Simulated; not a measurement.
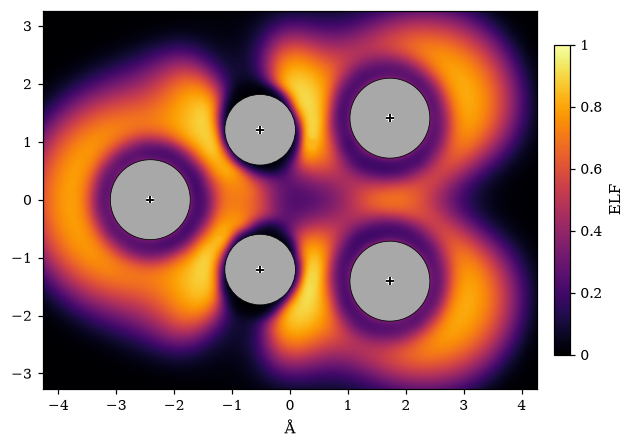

The ELF on a plane through atoms (crosses mark nuclei in the plane; grey discs cover the cores).

Method: RKS PBE0-D4/def2-TZVP.

Candidates:
A. Be2Te3
B. C5H8CuNS
C. In2Te3

Q: Which system is this?

A: Candidate A: Be2Te3 on the molecular plane, which holds Be and Te. Be–Te (2.25 Å): the ELF is about 0.65 at the midpoint and 0.20 at its lowest between the atoms. Te–Te (2.81 Å): the ELF peaks at about 0.70 between the atoms.

Run times: 3 timed runs behind this (PBE0-D4/def2-TZVP single point; inputs of 5 to 16 atoms) took 4 to 12 s of wall time each, on 4 threads of Arm Neoverse V2. The hosts were shared, so the times are rough. The program was a development build.
